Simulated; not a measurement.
**Bands by layer and vacuum level of the (110) face of zinc-blende AlP (14-atom slab)**

Aim: the bands that angle-resolved photoemission would see on the (110) face of zinc-blende AlP (14-atom slab), and the vacuum level.

Method: DFT, PBEsol, plane-wave PAW, scalar-relativistic; PAW set soft_1.

## Step 1: Starting point

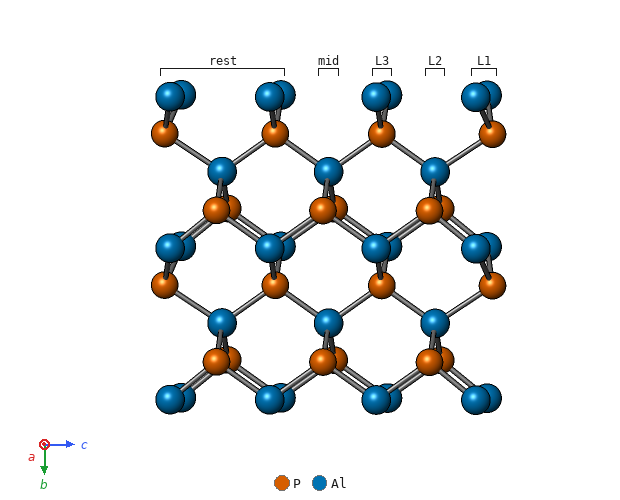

The cell as given, from the side, with the c axis across the page (phosphorus orange, aluminium blue). 1×2×1 cells are drawn. Some periodic images of atoms are drawn too.

The cell holds 14 atoms: 7 P and 7 Al. Cell: a = 3.863 Å, b = 5.463 Å, c = 25.889 Å, α = 90.0°, β = 90.0°, γ = 90.0°. It derives from AlP. How the cell was made: stoichiometric; both faces alike; atomic planes: 7. Regions: L1, 2 atoms (1 Al and 1 P); L2, 2 atoms (1 P and 1 Al); L3, 2 atoms (1 P and 1 Al); mid, 2 atoms (1 Al and 1 P); rest, 6 atoms (3 Al and 3 P). Vacuum lies along c.

## Step 2: Relaxation

The cut or typed positions aren't at rest, and spectra shift with geometry, so the relaxation comes first. 6 atoms are held to stand for the bulk.

File input.yaml:

```yaml
crystal:
  lattice:
    - [3.8629243456, 0.0, 0.0]
    - [0.0, 5.463, 0.0]
    - [0.0, 0.0, 25.8887730369]
  atoms:
    - { symbol: P, position: [0.5, 0.25, 0.729612524] }
    - { symbol: Al, position: [0.0, 0.0, 0.714161811] }
    - { symbol: Al, position: [0.5, 0.5, 0.649212338] }
    - { symbol: P, position: [1.0, 0.75, 0.649212338] }
    - { symbol: Al, position: [0.0, 0.0, 0.574606169] }
    - { symbol: P, position: [0.5, 0.25, 0.574606169] }
    - { symbol: Al, position: [0.5, 0.5, 0.5] }
    - { symbol: P, position: [1.0, 0.75, 0.5] }
    - { symbol: Al, position: [0.0, 0.0, 0.425393831] }
    - { symbol: P, position: [0.5, 0.25, 0.425393831] }
    - { symbol: Al, position: [0.5, 0.5, 0.350787662] }
    - { symbol: P, position: [1.0, 0.75, 0.350787662] }
    - { symbol: Al, position: [0.0, 0.0, 0.285838189] }
    - { symbol: P, position: [0.5, 0.25, 0.270387476] }
kpoints:
  mp_grid: { grid: [6, 4, 1] }
scf:
  occupations: { method: fermi_dirac, width: 0.02 }
  n_extra_bands: 12
hamiltonian:
  xc: pbesol
  pseudopotentials: { kind: paw, paw: { folder: soft_1 }, xc_functional: pbe }
output:
  forces: true
  write_potential: true
  volumetric_format: []
relax:
  f_tol: 0.03
  max_steps: 45
  constraints: [{ sites: [4, 5, 6, 7, 8, 9] }]
```

Command:

```sh
$ dft run input.yaml --threads 4 --pin off --max-ram 11264MiB --backend cpu --events-out ev --progress --plain --runs-dir out
```

Numbers of over 12 decimals in the logs are rounded to 6 here.

The log of the run:

```text
scf.n_extra_bands = 12 over 28 filled bands (N_el = 56.0): the run solves 40 bands
Engine: dft, x86_64-unknown-linux-gnu
Pseudopotentials: kind: paw
Pseudopotential: P, paw, valence charge 5, recommended cutoff 420 eV (normal), soft_1/P.paw
Pseudopotential: Al, paw, valence charge 3, recommended cutoff 420 eV (normal), soft_1/Al.paw
Functional definition: PBEsol
  exchange = pbesol_x
  correlation = pbesol_c
Crystal: 14 atoms, lattice volume = 546.335 Å³
Basis set: ecut = 420 eV, 10705 PW (Γ), exchange–correlation on 54×80×360 points (8 copies of the dense FFT grid, shifted against one another)
Bands: 40, of which v1, the nominal top of the filled ones, is band 28 counted from 1 (27 counted from 0)
Symmetry: 4 space group operations
Space group: Pmm2 (ITA 25), of the structure as read, at distance tolerance 8.2e-5 Å
k-points: 12 of 24 (time reversal used)
Non-local potential: P, projectors of the file, l = 0: 2, l = 1: 2, l = 2: 1
Non-local potential: Al, projectors of the file, l = 0: 2, l = 1: 2, l = 2: 1
PAW form: soft (Blöchl's): semilocal exchange-correlation on the pseudo side does not see the compensation charge
PAW frozen core: P, regenerated for the run's functional, and the local potential with it (the file was generated under x = pbe(κ = 0.804, μ = 0.219515), c = pbe(β = 0.066725))
PAW frozen core: Al, regenerated for the run's functional, and the local potential with it (the file was generated under x = pbe(κ = 0.804, μ = 0.219515), c = pbe(β = 0.066725))
PAW one-centre angular grid: P, 110 points (default); XC on 64 Gauss nodes
PAW one-centre angular grid: Al, 110 points (default); XC on 64 Gauss nodes
Initial density: superposition of atomic densities (neutral atoms: chi_scale 0, normalization atom)
Initial wavefunctions: pseudopotential atomic-orbital guess
Functional: x = pbesol(κ = 0.804, μ = 0.123457), c = pbesol(β = 0.046)
SCF iter   1: F=—  HF=-8860.097975 eV  |F-HF|=—  |Δ(HF+E_count)|=         —  Δρ=3.51e-2  dr2=1.12e1  ethr=3.10e-3  ⟨swp⟩=10.4  Hψ=3105  notcnv=0  defer=2
preconditioner: auto → Resta (q_TF=auto, 1.866 Å⁻¹)  ε∞=3.1  [insulator: Δε(μ)=1.956 eV  Ē_g=8.267 eV  σ=0.020 eV  W_gap=1.00  n_scr=54 (ndim 8)  ℏωp=11.9 eV  f_vac=0.393  D(μ)=0.00/eV (n_scr^D=0)  ε∞_Penn≈3.1  vacuum switching on, ρ_ref=5.0e-3 e/Å³]
SCF iter   2: F=—  HF=-8856.925475 eV  |F-HF|=—  |Δ(HF+E_count)|=    3.17e0  Δρ=1.60e-2  dr2=1.73e0  ethr=3.10e-3  ⟨swp⟩=3.0  Hψ=1051  notcnv=0  defer=71
SCF iter   3: F=—  HF=-8856.462295 eV  |F-HF|=—  |Δ(HF+E_count)|=   4.63e-1  Δρ=4.01e-3  dr2=1.74e-1  ethr=3.10e-3  ⟨swp⟩=3.9  Hψ=833  notcnv=0  defer=71
SCF iter   4: F=—  HF=-8856.456954 eV  |F-HF|=—  |Δ(HF+E_count)|=   5.34e-3  Δρ=1.51e-3  dr2=9.08e-2  ethr=3.11e-4  ⟨swp⟩=3.8  Hψ=797  notcnv=0  defer=71
SCF iter   5: F=—  HF=-8856.448022 eV  |F-HF|=—  |Δ(HF+E_count)|=   8.93e-3  Δρ=4.46e-4  dr2=1.72e-3  ethr=1.62e-4  ⟨swp⟩=3.5  Hψ=662  notcnv=0  defer=71
SCF iter   6: F=—  HF=-8856.449016 eV  |F-HF|=—  |Δ(HF+E_count)|=   9.94e-4  Δρ=1.73e-4  dr2=2.66e-4  ethr=3.07e-6  ⟨swp⟩=2.2  Hψ=881  notcnv=0  defer=71
SCF iter   7: F=—  HF=-8856.449261 eV  |F-HF|=—  |Δ(HF+E_count)|=   2.44e-4  Δρ=3.96e-5  dr2=1.92e-5  ethr=4.75e-7  ⟨swp⟩=2.2  Hψ=662  notcnv=0  defer=71
SCF iter   8: F=-8856.449273 eV  HF=-8856.449272 eV  |F-HF|=4.90e-7  |Δ(HF+E_count)|=   1.16e-5  Δρ=1.07e-5  dr2=1.57e-6  ethr=3.42e-8  ⟨swp⟩=13.5  Hψ=4573  notcnv=0
SCF 1 converged in 8 iterations: F = -8856.449273 eV  dr2 = 1.57e-6
  Residual-converged pass: ⟨swp⟩=1.0  Hψ=528  notcnv=0  max |occ|·‖R‖ = 7.1e-9 eV (tolerance 1.0e-8 eV)  dr2=1.57e-6  dr2_onsite=2.50e-8  max |Δocc| = 6.8e-23
  greatest PAW one-centre occupation: 0.788 electrons in one spin orbital (limit 2), on the P atom at site 13 (counted from 0), in its partial waves of l = 0
relax step   1: F+E_penalty+E_count = -8856.44927258 eV  Δ(F+E_penalty+E_count) = +0.000e0 eV  max|allowed force component| = 2.876e0 eV/Å  Δτ_max = 0.0000 Å  (8 SCF iters, dr2 threshold 2.25e-5 eV, accepted)
Initial density: handed on by an earlier stage of this run
Initial wavefunctions: those handed on with the density
iter 1 solved again at ethr=3.47e-4 eV; its pass at ethr=3.10e-3 eV (dr2=1.94e-1 eV) is discarded
SCF iter   1: F=—  HF=-8857.367446 eV  |F-HF|=—  |Δ(HF+E_count)|=         —  Δρ=4.26e-3  dr2=2.02e-1  ethr=3.47e-4  ⟨swp⟩=1.7  Hψ=2206  notcnv=0  defer=71
preconditioner: auto → Resta (q_TF=auto, 1.866 Å⁻¹)  ε∞=3.3  [insulator: Δε(μ)=1.220 eV  Ē_g=7.871 eV  σ=0.020 eV  W_gap=1.00  n_scr=54 (ndim 8)  ℏωp=11.9 eV  f_vac=0.415  D(μ)=0.00/eV (n_scr^D=0)  ε∞_Penn≈3.3  vacuum switching on, ρ_ref=4.5e-3 e/Å³]
SCF iter   2: F=—  HF=-8857.339774 eV  |F-HF|=—  |Δ(HF+E_count)|=   2.77e-2  Δρ=2.11e-3  dr2=3.66e-2  ethr=3.47e-4  ⟨swp⟩=3.3  Hψ=714  notcnv=0  defer=71
SCF iter   3: F=—  HF=-8857.342613 eV  |F-HF|=—  |Δ(HF+E_count)|=   2.84e-3  Δρ=8.50e-4  dr2=1.01e-2  ethr=6.54e-5  ⟨swp⟩=3.4  Hψ=806  notcnv=0  defer=74
SCF iter   4: F=—  HF=-8857.344028 eV  |F-HF|=—  |Δ(HF+E_count)|=   1.41e-3  Δρ=3.36e-4  dr2=2.31e-3  ethr=1.80e-5  ⟨swp⟩=2.9  Hψ=713  notcnv=0  defer=74
SCF iter   5: F=—  HF=-8857.344212 eV  |F-HF|=—  |Δ(HF+E_count)|=   1.85e-4  Δρ=8.02e-5  dr2=6.45e-5  ethr=4.13e-6  ⟨swp⟩=2.6  Hψ=775  notcnv=0  defer=74
SCF iter   6: F=-8857.344271 eV  HF=-8857.344279 eV  |F-HF|=8.37e-6  |Δ(HF+E_count)|=   6.64e-5  Δρ=2.95e-5  dr2=1.90e-5  ethr=1.15e-7  ⟨swp⟩=14.0  Hψ=4927  notcnv=0
SCF 2 converged in 6 iterations: F = -8857.344271 eV  dr2 = 1.90e-5
  greatest PAW one-centre occupation: 0.790 electrons in one spin orbital (limit 2), on the P atom at site 13 (counted from 0), in its partial waves of l = 0
relax step   2: F+E_penalty+E_count = -8857.34427051 eV  Δ(F+E_penalty+E_count) = -8.950e-1 eV  max|allowed force component| = 8.896e-1 eV/Å  Δτ_max = 0.1947 Å  (6 SCF iters, dr2 threshold 1.00e-4 eV, accepted)
SCF iter   1: F=—  HF=-8857.504669 eV  |F-HF|=—  |Δ(HF+E_count)|=         —  Δρ=3.66e-3  dr2=1.31e-1  ethr=2.80e-3  ⟨swp⟩=3.9  Hψ=1397  notcnv=0  defer=71
preconditioner: auto → Resta (q_TF=auto, 1.866 Å⁻¹)  ε∞=3.3  [insulator: Δε(μ)=0.993 eV  Ē_g=7.906 eV  σ=0.020 eV  W_gap=1.00  n_scr=54 (ndim 8)  ℏωp=11.9 eV  f_vac=0.421  D(μ)=0.00/eV (n_scr^D=0)  ε∞_Penn≈3.3  vacuum switching on, ρ_ref=4.5e-3 e/Å³]
SCF iter   2: F=—  HF=-8857.491626 eV  |F-HF|=—  |Δ(HF+E_count)|=   1.30e-2  Δρ=1.81e-3  dr2=2.36e-2  ethr=2.34e-4  ⟨swp⟩=3.8  Hψ=891  notcnv=0  defer=67
SCF iter   3: F=—  HF=-8857.496783 eV  |F-HF|=—  |Δ(HF+E_count)|=   5.16e-3  Δρ=6.95e-4  dr2=5.78e-3  ethr=4.21e-5  ⟨swp⟩=3.2  Hψ=767  notcnv=0  defer=67
SCF iter   4: F=—  HF=-8857.498494 eV  |F-HF|=—  |Δ(HF+E_count)|=   1.71e-3  Δρ=2.63e-4  dr2=1.81e-3  ethr=1.03e-5  ⟨swp⟩=2.7  Hψ=780  notcnv=0  defer=67
SCF iter   5: F=—  HF=-8857.498696 eV  |F-HF|=—  |Δ(HF+E_count)|=   2.02e-4  Δρ=6.45e-5  dr2=5.51e-5  ethr=3.24e-6  ⟨swp⟩=2.1  Hψ=596  notcnv=0  defer=67
SCF iter   6: F=-8857.498747 eV  HF=-8857.498745 eV  |F-HF|=1.08e-6  |Δ(HF+E_count)|=   4.91e-5  Δρ=2.41e-5  dr2=9.33e-6  ethr=8.83e-8  ⟨swp⟩=13.9  Hψ=4910  notcnv=0
SCF 3 converged in 6 iterations: F = -8857.498747 eV  dr2 = 9.33e-6
  greatest PAW one-centre occupation: 0.792 electrons in one spin orbital (limit 2), on the P atom at site 13 (counted from 0), in its partial waves of l = 0
relax step   3: F+E_penalty+E_count = -8857.49874656 eV  Δ(F+E_penalty+E_count) = -1.545e-1 eV  max|allowed force component| = 1.456e-1 eV/Å  Δτ_max = 0.1956 Å  (6 SCF iters, dr2 threshold 4.95e-5 eV, accepted)
SCF iter   1: F=—  HF=-8857.508786 eV  |F-HF|=—  |Δ(HF+E_count)|=         —  Δρ=1.49e-3  dr2=1.35e-2  ethr=2.81e-4  ⟨swp⟩=4.6  Hψ=1281  notcnv=0  defer=67
preconditioner: auto → Resta (q_TF=auto, 1.866 Å⁻¹)  ε∞=3.3  [insulator: Δε(μ)=0.946 eV  Ē_g=7.898 eV  σ=0.020 eV  W_gap=1.00  n_scr=54 (ndim 8)  ℏωp=11.9 eV  f_vac=0.418  D(μ)=0.00/eV (n_scr^D=0)  ε∞_Penn≈3.3  vacuum switching on, ρ_ref=4.5e-3 e/Å³]
SCF iter   2: F=—  HF=-8857.506353 eV  |F-HF|=—  |Δ(HF+E_count)|=   2.43e-3  Δρ=7.83e-4  dr2=3.15e-3  ethr=2.41e-5  ⟨swp⟩=2.7  Hψ=775  notcnv=0  defer=67
SCF iter   3: F=—  HF=-8857.506058 eV  |F-HF|=—  |Δ(HF+E_count)|=   2.95e-4  Δρ=1.27e-4  dr2=4.01e-4  ethr=5.63e-6  ⟨swp⟩=2.5  Hψ=680  notcnv=0  defer=67
SCF iter   4: F=—  HF=-8857.505929 eV  |F-HF|=—  |Δ(HF+E_count)|=   1.29e-4  Δρ=5.65e-5  dr2=8.23e-5  ethr=7.16e-7  ⟨swp⟩=2.1  Hψ=581  notcnv=0  defer=67
SCF iter   5: F=—  HF=-8857.505930 eV  |F-HF|=—  |Δ(HF+E_count)|=   9.06e-8  Δρ=2.09e-5  dr2=6.46e-6  ethr=1.47e-7  ⟨swp⟩=2.0  Hψ=612  notcnv=0  defer=67
SCF iter   6: F=-8857.505931 eV  HF=-8857.505931 eV  |F-HF|=3.63e-7  |Δ(HF+E_count)|=   1.47e-6  Δρ=7.11e-6  dr2=8.10e-7  ethr=2.37e-9  ⟨swp⟩=12.8  Hψ=4033  notcnv=0
SCF 4 converged in 6 iterations: F = -8857.505931 eV  dr2 = 8.10e-7
relax step   4: F+E_penalty+E_count = -8857.50593138 eV  Δ(F+E_penalty+E_count) = -7.185e-3 eV  max|allowed force component| = 3.378e-2 eV/Å  Δτ_max = 0.0433 Å  (6 SCF iters, dr2 threshold 1.33e-6 eV, accepted)
SCF iter   1: F=—  HF=-8857.506306 eV  |F-HF|=—  |Δ(HF+E_count)|=         —  Δρ=1.15e-4  dr2=1.39e-4  ethr=1.80e-6  ⟨swp⟩=2.4  Hψ=1118  notcnv=0  defer=67
preconditioner: auto → Resta (q_TF=auto, 1.866 Å⁻¹)  ε∞=3.3  [insulator: Δε(μ)=0.944 eV  Ē_g=7.896 eV  σ=0.020 eV  W_gap=1.00  n_scr=54 (ndim 8)  ℏωp=11.9 eV  f_vac=0.417  D(μ)=0.00/eV (n_scr^D=0)  ε∞_Penn≈3.3  vacuum switching on, ρ_ref=4.5e-3 e/Å³]
SCF iter   2: F=—  HF=-8857.506283 eV  |F-HF|=—  |Δ(HF+E_count)|=   2.24e-5  Δρ=5.79e-5  dr2=1.84e-5  ethr=2.48e-7  ⟨swp⟩=2.5  Hψ=764  notcnv=0  defer=67
SCF iter   3: F=—  HF=-8857.506167 eV  |F-HF|=—  |Δ(HF+E_count)|=   1.16e-4  Δρ=1.83e-5  dr2=2.74e-6  ethr=3.28e-8  ⟨swp⟩=2.5  Hψ=712  notcnv=0  defer=67
SCF iter   4: F=—  HF=-8857.506168 eV  |F-HF|=—  |Δ(HF+E_count)|=   6.94e-7  Δρ=6.19e-6  dr2=1.43e-6  ethr=4.89e-9  ⟨swp⟩=2.2  Hψ=638  notcnv=0  defer=67
SCF iter   5: F=-8857.506168 eV  HF=-8857.506168 eV  |F-HF|=1.86e-8  |Δ(HF+E_count)|=   5.37e-8  Δρ=2.15e-6  dr2=6.58e-8  ethr=1.79e-10  ⟨swp⟩=9.8  Hψ=3807  notcnv=0
SCF 5 converged in 5 iterations: F = -8857.506168 eV  dr2 = 6.58e-8
relax step   5: F+E_penalty+E_count = -8857.50616761 eV  Δ(F+E_penalty+E_count) = -2.362e-4 eV  max|allowed force component| = 5.119e-3 eV/Å  Δτ_max = 0.0044 Å  (5 SCF iters, accepted)
NSCF: frozen V_eff on 12 k-points
the band table was solved once a step of the walk had ended and its energy, with any forces and stress, was formed, with the checks that follow a solve (3406 applications of the Hamiltonian). They found nothing against the state; the energy, forces and stress were not computed again (output.eigenvalues in the input reference)
WARN: The output density's exchange-correlation potential varies sharply where the density is thin. Do not read a vacuum level from v_tot or v_xc, or from such a field of the output density. On a cell that repeats whose density bears no net charge and no dipole along the vacuum's axis use v_es (v_loc + v_h of the components); under efield.dipole_correction with no amplitude use v_es + v_field, which holds any externa [...]
SCF converged after 5 iterations
Free energy (F): -8857.506168 eV
Harris-Foulkes:  -8857.506168 eV  (|F-HF|=1.86e-8)
Internal energy: -8857.506168 eV  (E = F + TS)
E sigma→0 (E₀):  -8857.506168 eV
Fermi energy:    0.332690 eV
--- Per-component energies (eV) ---
  E_band       = -246.919912
  E_kinetic    = 636.341490
  E_local      = -13948.403911  (includes V_loc(G=0)·N_el)
  E_nonlocal   = 300.146314
  E_hartree    = 6736.131574
  E_xc         = -763.991773
  E_vxc        = -628.736615  (∫ρ·V_xc dr)
  E_paw        = -7000.399535  (= ΣΔE_a)
  E_vpaw       = -78.527874  (= ΣTr[D̂ρ^β])
  E_aug_tail   = -0.000018  (compensation charges beyond the density's cutoff)
  E_ewald      = 5182.213046
  E_core_change = 0.456646  (= ΣΔE_core)
  E_smearing   = -0.000000  (= −TS)
  E_closure    = -0.000000  (closes the sum)
  Σ components = -8857.506168   (vs F -8857.506168, Δ=0.00e0)
--- Forces (eV/Å), atoms counted from 1 ---
  atom   1  P      0.00000000    -0.00177385     0.00338116
  atom   2  Al     0.00000000    -0.00056741    -0.00271835
  atom   3  Al     0.00000000     0.00142455    -0.00511926
  atom   4  P     -0.00000000     0.00082536    -0.00109489
  atom   5  Al     0.00000000    -0.10226031    -0.12279416
  atom   6  P      0.00000000     0.10763051     0.18335279
  atom   7  Al     0.00000000     0.00561038     0.00000000
  atom   8  P      0.00000000    -0.01634767     0.00000000
  atom   9  Al     0.00000000    -0.10226031     0.12279416
  atom  10  P      0.00000000     0.10763051    -0.18335279
  atom  11  Al     0.00000000     0.00142455     0.00511926
  atom  12  P     -0.00000000     0.00082536     0.00109489
  atom  13  Al     0.00000000    -0.00056741     0.00271835
  atom  14  P      0.00000000    -0.00177385    -0.00338116
  max |Σ_I F_I| component: 1.80e-4 eV/Å
--- Band table (eV; the first three rows and the last of 12) ---
  k-point 0: bands = [... 24 lower, -0.3537, -0.2648, -0.2502, -0.1388, 1.4897, 1.8815, 2.4026, 2.6171, ... 8 higher]
  k-point 1: bands = [... 24 lower, -0.5666, -0.5494, -0.4559, -0.2930, 1.8330, 2.1960, 2.6932, 2.8755, ... 8 higher]
  k-point 2: bands = [... 24 lower, -0.8900, -0.8397, -0.6008, -0.4508, 2.2360, 2.5310, 2.7614, 2.9287, ... 8 higher]
  k-point 11: bands = [... 24 lower, -1.1352, -1.0235, -0.5457, -0.3814, 1.9967, 2.3376, 3.0676, 3.3781, ... 8 higher]
--- Relaxed structure (5 steps of the walk, 5 accepted, 0 SCFs on fresh bases) ---
  F+E_penalty+E_count = -8857.50616761 eV   max|allowed force component| = 5.119e-3 eV/Å
  atoms:
    - { symbol: P, position: [0.500000, 0.274360, 0.730986] }
    - { symbol: Al, position: [0.0, 0.070616, 0.706434] }
    - { symbol: Al, position: [0.500000, 0.491519, 0.652059] }
    - { symbol: P, position: [1.000000, 0.743074, 0.648852] }
    - { symbol: Al, position: [0.0, 0.0, 0.574606] }
    - { symbol: P, position: [0.500000, 0.250000, 0.574606] }
    - { symbol: Al, position: [0.500000, 0.500000, 0.500000] }
    - { symbol: P, position: [1.000000, 0.750000, 0.500000] }
    - { symbol: Al, position: [0.0, 0.0, 0.425394] }
    - { symbol: P, position: [0.500000, 0.250000, 0.425394] }
    - { symbol: Al, position: [0.500000, 0.491519, 0.347941] }
    - { symbol: P, position: [1.000000, 0.743074, 0.351148] }
    - { symbol: Al, position: [0.0, 0.070616, 0.293566] }
    - { symbol: P, position: [0.500000, 0.274360, 0.269014] }
```

Run time: 21 s. Hardware: 4 threads of Intel Xeon Platinum 8488C (Sapphire Rapids), shared host; peak memory 0.92 GiB; 78 s of CPU time.

Step by step:

```csv
step,energy less that of the first step (eV),largest force component (eV/Å)
1,0.0000,2.8765
2,-0.8950,0.8896
3,-1.0495,0.1456
4,-1.0567,0.0338
5,-1.0569,0.0051
```

The run keeps the 4 symmetry operations that it works with, so distortions that break them were not tested.

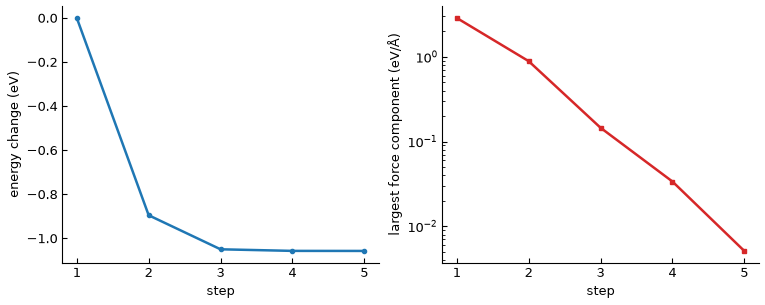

Energy and largest force along the relaxation.

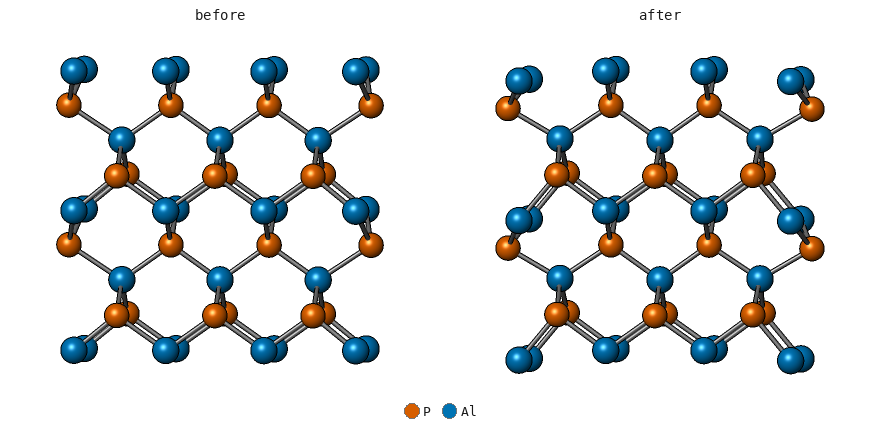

Before and after, at one scale.

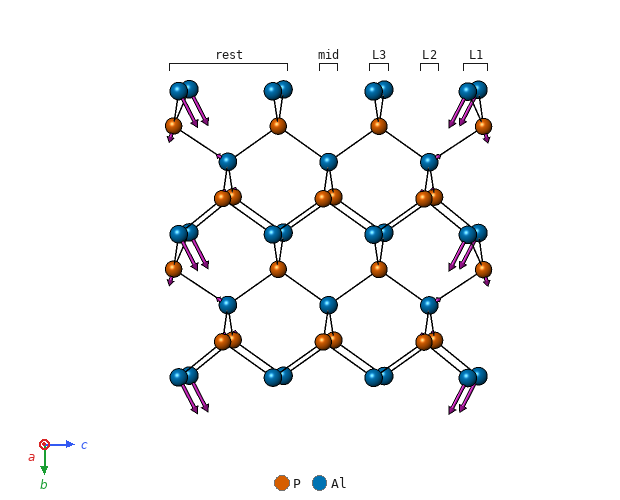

Displacements in the relaxation, exaggerated; the longest in the cell stands for 0.43 Å. 1×2×1 cells are drawn. Some periodic images of atoms are drawn too.

The atoms that moved most (Å):

| atom | dx | dy | dz | length |
| --- | --- | --- | --- | --- |
| Al13 | 0.000 | 0.386 | 0.200 | 0.435 |
| Al2 | 0.000 | 0.386 | -0.200 | 0.435 |
| P1 | 0.000 | 0.133 | 0.036 | 0.138 |
| P14 | 0.000 | 0.133 | -0.036 | 0.138 |
| Al3 | 0.000 | -0.046 | 0.074 | 0.087 |
| Al11 | 0.000 | -0.046 | -0.074 | 0.087 |
| P12 | 0.000 | -0.038 | 0.009 | 0.039 |
| P4 | 0.000 | -0.038 | -0.009 | 0.039 |

A gap read on the k-mesh alone can miss the band edges.

Numbers from this step:

```yaml
free_energy: -8857.5062 eV
fermi_energy: 0.3327 eV
symmetry_operations: 4
gap_on_the_k_mesh: 0.9429 eV
ionisation_potential_upper_face: 5.713 eV
upper_vacuum_level_less_the_lowest_empty_level_kohn_sham_affinity: 4.771 eV
ionisation_potential_lower_face: 5.713 eV
```

The relaxation ends 75 meV an atom lower, with a largest force component of 0.0051 eV/Å on the free atoms.

(Part 1 of 3 ends here.)

[Logs are printed without paths, hosts, clocks, repeated set-up lines and the standing remarks that a program may print on its own settings, such as how far it seeks lower states.]

[Hosts, paths, dates, database ids (printed as entryN), source tags and the programs' standing remarks are cut or masked in the printed files.]

[Maps of the electrostatic potential energy from the program leave out the sawtooth potential of an applied field or a dipole correction, so their vacuum need not be flat; work functions include it.]
